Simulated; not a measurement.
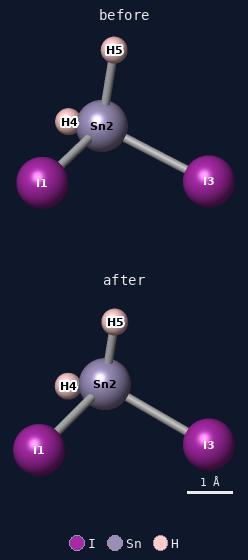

The structure of SnH$_{2}$I$_{2}$ (charge +1, multiplicity 2) before (top) and after (bottom) a relaxation, at one scale.

A ball-and-stick model, seen at a tilt.

These are results of an electronic-structure code, UKS SVWN5/x2c-TZVPPall, not measurements.

Input file:
```yaml
crystal:
  periodic: [false, false, false]
  atoms:
    - {symbol: I, position_ang: [-2.223105, 0.724096, 0.223554]}
    - {symbol: Sn, position_ang: [0.093626, -0.165182, -0.220314]}
    - {symbol: I, position_ang: [1.055071, -0.677180, 2.238211]}
    - {symbol: H, position_ang: [0.101496, -1.368134, -1.246959]}
    - {symbol: H, position_ang: [1.011764, 1.411937, -0.834265]}
basis:
  gaussian: {orbitals: x2c-TZVPPall, point_charges: [{charge: -1.00, position_ang: [4.552, -0.671, -0.643]}]}
total_charge: 1
magnetization: {spin_polarized: true, initial_magnetization: 1}
hamiltonian: {xc: {name: SVWN5}}
accuracy: high
relax: {f_tol: 0.0001, max_steps: 2}
output: {forces: true}
```

Launched with:
```bash
dft run in.yaml --threads 4 --pin off --events-out ev --progress --plain --max-ram 10444MiB
```

> Describe what moved and what it gained.

The relaxation stopped without meeting its thresholds, so the last structure isn't shown to be converged. The input was poor on purpose: steps. The largest moves after the best rigid fit, 0.17 Å, are those of Sn2 and H5. By element the largest moves are Sn 0.17 Å, H 0.17 Å, I 0.13 Å. Near-neighbour distances that change, for instance: Sn2–H5 1.925 → 1.603 Å, I1–Sn2 2.521 → 2.736 Å, Sn2–H4 1.582 → 1.697 Å, Sn2–I3 2.689 → 2.681 Å. Bond angles that change, for instance: H4–Sn2–H5 114.4° → 120.9°, I1–Sn2–H4 112.8° → 107.4°, I3–Sn2–H4 116.5° → 113.1°. The energy falls by 0.561 eV in 1 geometry step. Largest force component: 2.7 eV/Å at the start, 1.3 eV/Å at the end.

A run of the calculation behind this (5 atoms in its input) lasted 39 s of wall time on 4 threads of Arm Neoverse V2. The host was shared with other jobs. The program was a development build.
